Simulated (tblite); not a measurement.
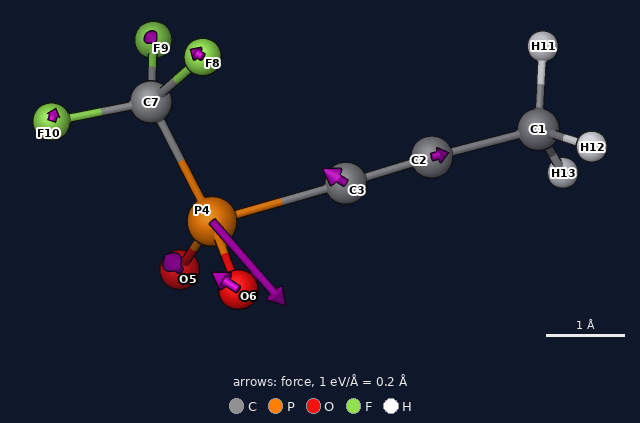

Starting geometry of C₄H₃F₃O₂P (charge −1) with the computed forces as purple arrows. Style: ball-and-stick. Shown at a tilt.

Theory: GFN2-xTB geometry optimisation, gas phase (tblite 0.8.0). 

Question: Is this structure relaxed? If not, where do the atoms go?

Answer: It isn't relaxed: the largest force vector, on P4, is 7.61 eV/Å. The final displacements follow the starting forces only in part (cosine between the two patterns 0.45). O6 moves most after the best rigid fit: 0.24 Å. Largest moves by element: O 0.24 Å, P 0.23 Å, F 0.19 Å, C 0.17 Å, H 0.14 Å. Some distances before and after: P4–C7 1.774 → 1.901 Å, C3–P4 1.853 → 1.800 Å, P4–O5 1.526 → 1.479 Å, P4–O6 1.522 → 1.479 Å. Among the angles between lasting bonds that change: C3–P4–O5 98.2° → 111.4°, C3–P4–C7 103.8° → 94.0°, O5–P4–C7 115.3° → 107.2°. Over 47 geometry steps the energy falls by 23.9 kcal/mol.
